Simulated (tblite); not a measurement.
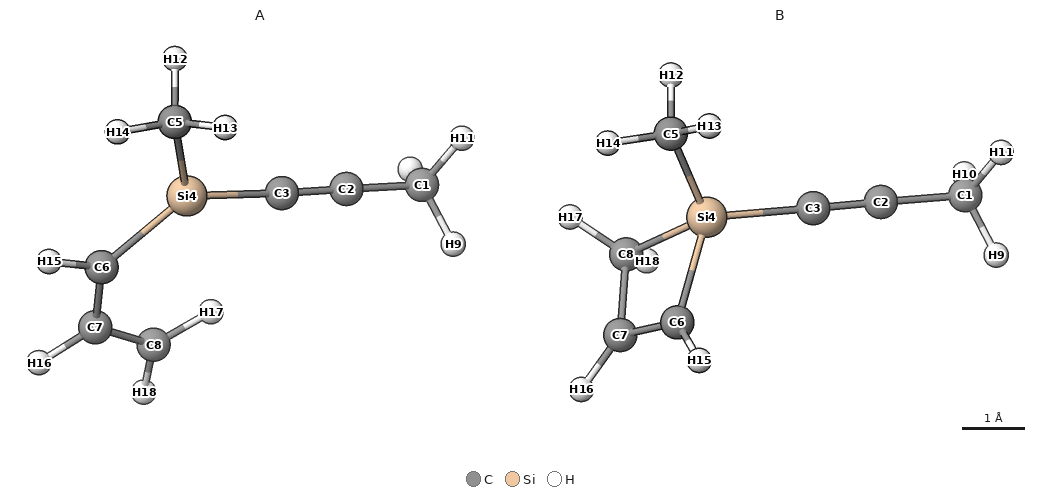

Two geometries of C₇H₁₀Si (charge +1, multiplicity 2), drawn at one scale. One is the start of a relaxation, the other its converged end. The picture is a ball-and-stick view, seen at a tilt.

Method: GFN2-xTB geometry optimisation, gas phase (tblite 0.8.0). 

### Which of the two is the end point?

Structure A is the relaxed one. H17 moves most after the best rigid fit: 3.11 Å. Largest moves by element: H 3.11 Å, C 1.77 Å, Si 0.58 Å. Among the contacts that change: Si4–C8 1.878 → 3.368 Å, Si4–C7 2.411 → 2.930 Å, C7–C8 1.542 → 1.363 Å, Si4–C5 1.809 → 1.878 Å. Bonds break, among them: Si4–C8 (1.88 → 3.37 Å). Bond angles that change, for instance: Si4–C6–C7 96.0° → 129.0°, C6–C7–C8 101.4° → 125.7°, C7–C6–H15 132.5° → 115.8°. After 238 geometry steps the energy has fallen by 145.7 kJ/mol.

The GFN2-xTB geometry optimisation behind this (18 atoms in its input) took 2.9 s on one thread of Arm Neoverse N1, with a peak memory of 0.18 GiB. The host was shared with other jobs.
